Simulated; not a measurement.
# S on the Au(111) surface

S atoms on one face of an Au(111) slab of four planes, one for every four atoms of the outermost plane. The atoms were relaxed with PBE. Deeper planes are drawn paler.

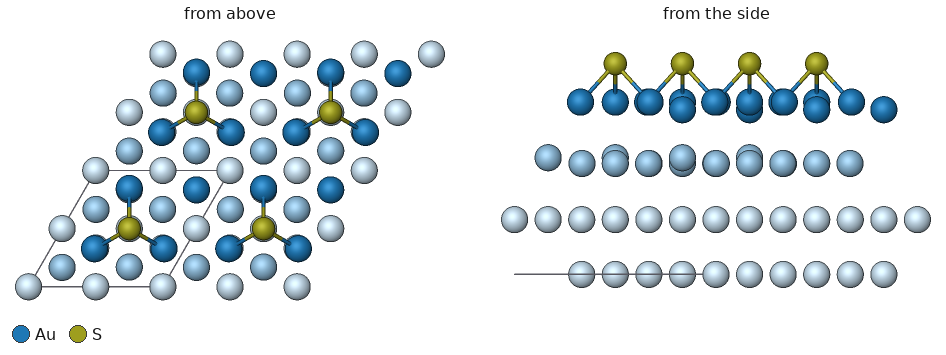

Each S sits in a hollow between three atoms, 1.73 Å above the outermost plane of Au, with S–Au distances of 2.39 Å. No atom of the second plane lies below it, which makes it the fcc hollow. Whether another site would be lower in energy isn't told by this run.

Run time: 2.9 min on 4 threads of Arm Neoverse V1, shared host (relaxation of atoms and DOS, PBE, Au16S, 17 atoms, k-mesh 6×6×1, cutoff 420 eV).
